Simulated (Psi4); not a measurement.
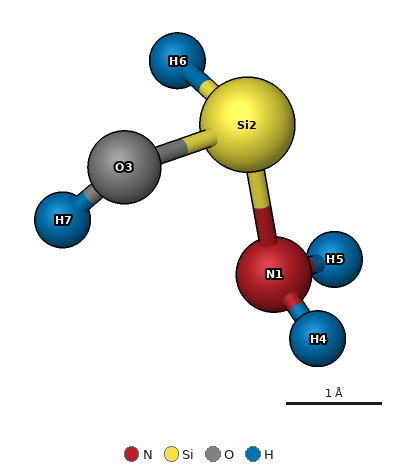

Fig. 1: The structure as given in the input (ball-and-stick view, seen at a tilt; atoms are numbered from 1 in the order of the input). Bond lengths as drawn: H–N 1.02 Å, H–O 0.96 Å, H–Si 1.55 Å, N–Si 1.83 Å and O–Si 1.70 Å.

## Excited-state calculation, with input and output: SiNH₄O (charge −1)

The run: excited-state calculation of SiNH₄O, charge −1, SMILES N[SiH-]O. Method and program: TDA (BHLYP)/def2-SVP, RKS (Psi4 1.11).

The geometry comes from this level: GFN2-xTB.

Input file (job.dat):
```python
memory 1.6 GB

molecule mol {
  -1 1
  N     -0.940250     0.080330    -0.489950
  Si     0.408150     0.625000     0.628660
  O      1.725490    -0.181570    -0.074880
  H     -0.881470     0.565790    -1.381210
  H     -1.837290     0.339730    -0.090590
  H      0.007340    -0.353090     1.768080
  H      1.518040    -1.076200    -0.360110
  symmetry c1
}

set basis def2-SVP
set reference rks
set puream true
set scf_type pk
set dft_radial_points 99
set dft_spherical_points 590
set save_jk true

from psi4.driver.procrouting.response.scf_response import tdscf_excitations
e, wfn = energy("bhhlyp", return_wfn=True)
states = tdscf_excitations(wfn, states=2, tda=True)
print_variables()
```

Run on 1 thread of Intel Xeon (Sapphire Rapids), 128 GiB of memory available, shared host.

Run as:
```bash
psi4 -n 1 job.dat job.out
```

Output:
```
Psi4 1.11 release

   => Loading Basis Set <=

    Name: DEF2-SVP
    Role: ORBITAL
    Keyword: BASIS

         ---------------------------------------------------------
                                   SCF
                              RKS Reference
                        1 Threads,   1525 MiB Core
         ---------------------------------------------------------

  ==> Geometry <==

    Molecular point group: c1
    Full point group: C1

    Geometry (in Angstrom), charge = -1, multiplicity = 1:

       Center              X                  Y                   Z               Mass
    ------------   -----------------  -----------------  -----------------  -----------------
         N           -1.337770459975    -0.164458055261    -0.642598243477    14.003074004430
         SI           0.010629540025     0.380211944739     0.476011756523    27.976926534650
         O            1.327969540025    -0.426358055261    -0.227528243477    15.994914619570
         H           -1.278990459975     0.321001944739    -1.533858243477     1.007825032230
         H           -2.234810459975     0.094941944739    -0.243238243477     1.007825032230
         H           -0.390180459975    -0.597878055261     1.615431756523     1.007825032230
         H            1.120519540025    -1.320988055261    -0.512758243477     1.007825032230

  Running in c1 symmetry.

  Rotational constants: A =      0.66295  B =      0.25124  C =      0.19626 [cm^-1]
  Rotational constants: A =  19874.65234  B =   7531.94085  C =   5883.87048 [MHz]
  Nuclear repulsion =  108.376372008166953

  Charge       = -1
  Multiplicity = 1
  Electrons    = 34
  Nalpha       = 17
  Nbeta        = 17

  ==> Algorithm <==

  SCF Algorithm Type is PK.
  DIIS enabled.
  MOM disabled.
  Fractional occupation disabled.
  Guess Type is SAD.
  Energy threshold   = 1.00e-06
  Density threshold  = 1.00e-06
  Integral threshold = 1.00e-12

  ==> Primary Basis <==

  Basis Set: DEF2-SVP
    Blend: DEF2-SVP
    Number of shells: 32
    Number of basis functions: 66
    Number of Cartesian functions: 69
    Spherical Harmonics?: true
    Max angular momentum: 2

  ==> DFT Potential <==

   => LibXC <=

    Version 7.1.2

   => Composite Functional: BHANDHLYP <=

    BHandHLYP Hyb-GGA Exchange-Correlation Functional

    Defined through Gaussian implementation.

    Deriv               =              1
    GGA                 =           TRUE
    Meta                =          FALSE

    Exchange Hybrid     =           TRUE
    MP2 Hybrid          =          FALSE

   => Exchange Functionals <=

    0.5000         Becke 88

   => Exact (HF) Exchange <=

    0.5000               HF

   => Correlation Functionals <=

    1.0000   Lee, Yang & Parr

   => LibXC Density Thresholds  <==

    XC_HYB_GGA_XC_BHANDHLYP:  1.00E-15

   => Molecular Quadrature <=

    Radial Scheme          =       TREUTLER
    Pruning Scheme         =           NONE
    Nuclear Scheme         =       TREUTLER

    Blocking Scheme        =         OCTREE
    BS radius alpha        =              1
    Pruning alpha          =              1
    Radial Points          =             99
    Spherical Points       =            590
    Total Points           =         390292
    Total Blocks           =           2846
    Max Points             =            256
    Max Functions          =             66
    Weights Tolerance      =       1.00E-15

  ==> Integral Setup <==

  Using in-core PK algorithm.
   Calculation information:
      Number of atoms:                   7
      Number of AO shells:              32
      Number of primitives:             62
      Number of atomic orbitals:        69
      Number of basis functions:        66

      Integral cutoff                 1.00e-12
      Number of threads:                 1

  Performing in-core PK
  Using 4890732 doubles for integral storage.
  We computed 136398 shell quartets total.
  Whereas there are 139656 unique shell quartets.

  ==> DiskJK: Disk-Based J/K Matrices <==

    J tasked:                  Yes
    K tasked:                  Yes
    wK tasked:                  No
    Memory [MiB]:              508
    Schwarz Cutoff:          1E-12

  Cached 100.0% of DFT collocation blocks in 0.621 [GiB].

  Minimum eigenvalue in the overlap matrix is 1.2984556900E-02.
  Reciprocal condition number of the overlap matrix is 2.7429277891E-03.
    Using symmetric orthogonalization.

  ==> Pre-Iterations <==

  SCF Guess: Superposition of Atomic Densities via on-the-fly atomic UHF (no occupation information).

   -------------------------
    Irrep   Nso     Nmo
   -------------------------
     A         66      66
   -------------------------
    Total      66      66
   -------------------------

  ==> Iterations <==

                        Total Energy        Delta E     RMS |[F,P]|

   @RKS iter SAD:  -420.86252900786809   -4.20863e+02   0.00000e+00
   @RKS iter   1:  -421.31484483045466   -4.52316e-01   1.26038e-02 ADIIS/DIIS
   @RKS iter   2:  -421.29294770097391    2.18971e-02   1.34527e-02 ADIIS/DIIS
   @RKS iter   3:  -421.62578426276986   -3.32837e-01   6.90253e-04 ADIIS/DIIS
   @RKS iter   4:  -421.62682685282715   -1.04259e-03   2.59613e-04 ADIIS/DIIS
   @RKS iter   5:  -421.62695984749956   -1.32995e-04   1.00308e-04 ADIIS/DIIS
   @RKS iter   6:  -421.62697863461005   -1.87871e-05   2.20766e-05 DIIS
   @RKS iter   7:  -421.62697971162027   -1.07701e-06   2.50279e-06 DIIS
   @RKS iter   8:  -421.62697973861430   -2.69940e-08   5.95485e-07 DIIS
  Energy and wave function converged.

  ==> Post-Iterations <==

   Electrons on quadrature grid:
      Ntotal   =   33.9999999695 ; deviation = -3.051e-08

    Orbital Energies [Eh]
    ---------------------

    Doubly Occupied:

       1A    -66.878295     2A    -19.437852     3A    -14.555334
       4A     -5.350087     5A     -3.618076     6A     -3.616912
       7A     -3.613704     8A     -0.875193     9A     -0.720688
      10A     -0.375261    11A     -0.328594    12A     -0.298834
      13A     -0.203551    14A     -0.184088    15A     -0.140823
      16A     -0.122308    17A      0.021742

    Virtual:

      18A      0.272392    19A      0.288097    20A      0.343908
      21A      0.351754    22A      0.362262    23A      0.442061
      24A      0.507407    25A      0.673250    26A      0.691090
      27A      0.740995    28A      0.757092    29A      0.791797
      30A      0.809698    31A      0.872850    32A      0.918993
      33A      0.942209    34A      0.978247    35A      1.049779
      36A      1.131772    37A      1.151249    38A      1.177259
      39A      1.243922    40A      1.311787    41A      1.354867
      42A      1.391002    43A      1.455344    44A      1.609991
      45A      1.650231    46A      1.741823    47A      1.790862
      48A      1.913380    49A      1.945053    50A      1.999372
      51A      2.046857    52A      2.107708    53A      2.370035
      54A      2.433505    55A      2.520311    56A      2.564884
      57A      2.920781    58A      2.941078    59A      3.085474
      60A      3.106654    61A      3.267694    62A      3.327971
      63A      3.402678    64A      3.469255    65A      3.710993
      66A      4.067907

    Final Occupation by Irrep:
              A
    DOCC [    17 ]
    NA   [    17 ]
    NB   [    17 ]

  @RKS Final Energy:  -421.62697973861430

   => Energetics <=

    Nuclear Repulsion Energy =            108.3763720081669533
    One-Electron Energy =                -805.2773676740152951
    Two-Electron Energy =                 294.9776472479124436
    DFT Exchange-Correlation Energy =     -19.7036313206784151
    Empirical Dispersion Energy =           0.0000000000000000
    VV10 Nonlocal Energy =                  0.0000000000000000
    Total Energy =                       -421.6269797386142955

Computation Completed

Properties will be evaluated at   0.000000,   0.000000,   0.000000 [a0]

Properties computed using the SCF density matrix

 Multipole Moments:

 ------------------------------------------------------------------------------------
     Multipole            Electronic (a.u.)      Nuclear  (a.u.)        Total (a.u.)
 ------------------------------------------------------------------------------------

 L = 1.  Multiply by 2.5417464519 to convert [e a0] to [Debye]
 Dipole X            :          2.1742761           -2.5989123           -0.4246363
 Dipole Y            :          0.8361406           -1.4022256           -0.5660850
 Dipole Z            :         -0.3628188           -0.6211001           -0.9839189
 Magnitude           :                                                    1.2119673

 ------------------------------------------------------------------------------------

	total time  =          6 seconds =       0.10 minutes

******************************************************************************************
**********                               WARNING                                **********
**********       The names of excited state variables changed between 1.5       **********
**********     and 1.6. For a quick solution, remove the symmetry specifier     **********
**********   from the variable name. For full details, see 'Notes on Psivars'   **********
**********                        in the documentation.                         **********
******************************************************************************************

         ---------------------------------------------------------
                         TDSCF excitation energies
         ---------------------------------------------------------

  ==> Options <==

     Residual threshold  : 1.0000e-04
     Initial guess       : denominators
     Reference           : RHF
     Solver type         : TDA (Davidson)

  ==> Requested Excitations <==

      2 singlet states with A symmetry

  ==> Seeking the lowest 2 singlet states with A symmetry

                         Generalized Davidson Solver

  ==> Options <==

    Max number of iterations        = 60
    Eigenvector tolerance           = 1.0000e-04
    Max number of expansion vectors = 400

  => Iterations <=
                           Max[D[value]]     Max[|R|]   # vectors
  DavidsonSolver iter   1:   1.83761e-01  6.06676e-02      8
  DavidsonSolver iter   2:   5.18470e-03  2.03802e-02     10
  DavidsonSolver iter   3:   3.93036e-04  5.09573e-03     12
  DavidsonSolver iter   4:   3.38679e-05  1.44705e-03     14
  DavidsonSolver iter   5:   2.90389e-06  4.27382e-04     16
  DavidsonSolver iter   6:   1.72202e-07  7.45459e-05     18      Converged

******************************************************************************************
**********                               WARNING                                **********
**********  Length-gauge rotatory strengths are **NOT** gauge-origin invariant  **********
******************************************************************************************

                                    Excitation Energy         Total Energy        Oscillator Strength             Rotatory Strength
     #   Sym: GS->ES (Trans)        au              eV              au          au (length)    au (velocity)    au (length)    au (velocity)
    ---- -------------------- --------------- --------------- --------------- --------------- --------------- --------------- ---------------
     1        A->A (1 A)       0.16056         4.36907        -421.46642       0.0567          0.0357         -0.0752         -0.0406
     2        A->A (1 A)       0.17815         4.84761        -421.44883       0.1449          0.0251         -0.0226         -0.0404

Contributing excitations
Only contributions with abs(coeff) > 1.00e-01 will be printed:

Excited State    1 (1 A):   0.16056 au   283.78 nm f = 0.0567
  Sums of squares: Xssq =  1.000000e+00
     17a  ->  18a     0.981224 (96.280%)
     17a  ->  19a     0.118113 ( 1.395%)

Excited State    2 (1 A):   0.17815 au   255.76 nm f = 0.1449
  Sums of squares: Xssq =  1.000000e+00
     17a  ->  18a     0.120169 ( 1.444%)
     17a  ->  19a    -0.978484 (95.743%)

******************************************************************************************
**********                               WARNING                                **********
**********       The names of excited state variables changed between 1.5       **********
**********     and 1.6. For a quick solution, remove the symmetry specifier     **********
**********   from the variable name. For full details, see 'Notes on Psivars'   **********
**********                        in the documentation.                         **********
******************************************************************************************

  Variable Map:
  ----------------------------------------------------------------------------
  "CURRENT ENERGY"              =>    -421.626979738614
  "CURRENT REFERENCE ENERGY"    =>    -421.626979738614
  "DD SOLVATION ENERGY"         =>       0.000000000000
  "DFT FUNCTIONAL TOTAL ENERGY" =>    -421.626979738614
  "DFT TOTAL ENERGY"            =>    -421.626979738614
  "DFT VV10 ENERGY"             =>       0.000000000000
  "DFT XC ENERGY"               =>     -19.703631320678
  "GRID ELECTRONS ALPHA"        =>      16.999999984747
  "GRID ELECTRONS BETA"         =>      16.999999984747
  "GRID ELECTRONS TOTAL"        =>      33.999999969493
  "NUCLEAR REPULSION ENERGY"    =>     108.376372008167
  "ONE-ELECTRON ENERGY"         =>    -805.277367674015
  "PCM POLARIZATION ENERGY"     =>       0.000000000000
  "PE ENERGY"                   =>       0.000000000000
  "SCF ITERATION ENERGY"        =>    -421.626979738614
  "SCF ITERATIONS"              =>       8.000000000000
  "SCF TOTAL ENERGY"            =>    -421.626979738614
  "TWO-ELECTRON ENERGY"         =>     294.977647247912
  "XC GRID RADIAL POINTS"       =>      99.000000000000
  "XC GRID SPHERICAL POINTS"    =>     590.000000000000
  "XC GRID TOTAL POINTS"        =>  390292.000000000000

  Array Variable Map:
  ----------------------------------------------------------------------------
  "CURRENT DIPOLE"              =>      -0.424636272547 ... -0.983918930901 1 by 3
  "SCF DIPOLE"                  =>      -0.424636272547 ... -0.983918930901 1 by 3
  "SCF TOTAL ENERGIES"          =>    -420.862529007868 ... -421.626979738614 1 by 9

    Psi4 run time: 0:00:16.85
```

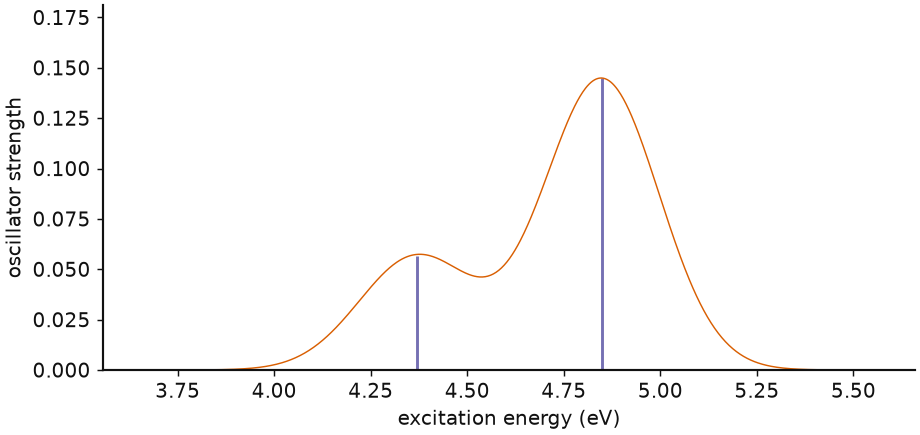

Fig. 2: Computed excitations as sticks (degenerate states added up, dark ones marked on the axis), with a Gaussian envelope of 0.35 eV full width at half maximum, scaled to the tallest. Of the 2 states the lowest lies at 4.37 eV (f = 0.057); the strongest line is at 4.85 eV, or 256 nm (f = 0.145).

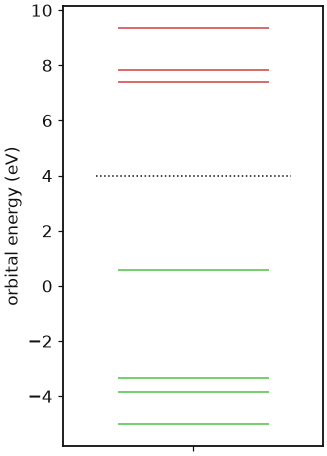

Fig. 3: Orbital energies near the frontier; the dotted line parts filled from empty levels, and levels within 0.02 eV of each other stand side by side. Highest filled 0.59 eV, lowest empty 7.41 eV, 6.82 eV apart.

Results in brief:

```json
{"quantity": "outcome", "value": "converged"}
{"quantity": "total energy", "value": "−421.626980 hartree"}
{"quantity": "basis functions", "value": "66"}
{"quantity": "HOMO", "value": "0.59 eV"}
{"quantity": "LUMO", "value": "7.41 eV"}
{"quantity": "lowest excitation", "value": "4.37 eV"}
{"quantity": "wall time", "value": "19 s"}
{"quantity": "peak memory", "value": "0.91 GiB"}
```

Notes:

Also noted for this run: unbound anion.
